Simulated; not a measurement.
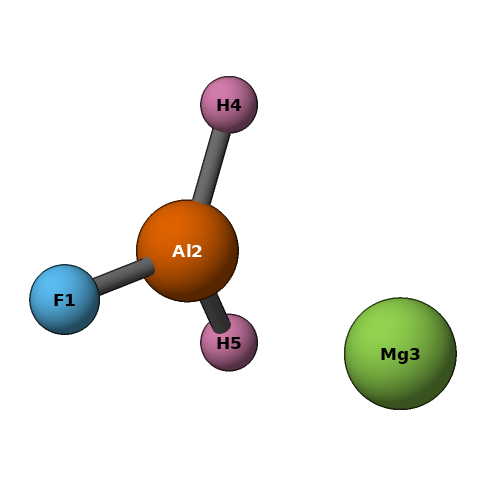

The questions are on Mulliken charges. The computed structure is the end point of a PBE0-D4/def2-TZVP optimisation. No frequency run is at hand to confirm it as a minimum. Properties computed with RKS PBE0-D4/def2-TZVP.

Q: Which atom carries the highest charge (most positive or least negative)?

A: Al2 (0.37 e).

Q: And the lowest?

A: F1 (−0.37 e).

List the Mulliken charges.

```tsv
atom	value (e)
F1	−0.37
Al2	0.37
Mg3	0.22
H4	−0.11
H5	−0.11
```

Mulliken values depend strongly on the basis set and can even reverse the polarity of a bond.

Run time: the PBE0-D4/def2-TZVP run behind this (5 atoms in its input) took 27 s on 2 threads of Arm Neoverse V2. The host was shared, and the program was a development build.
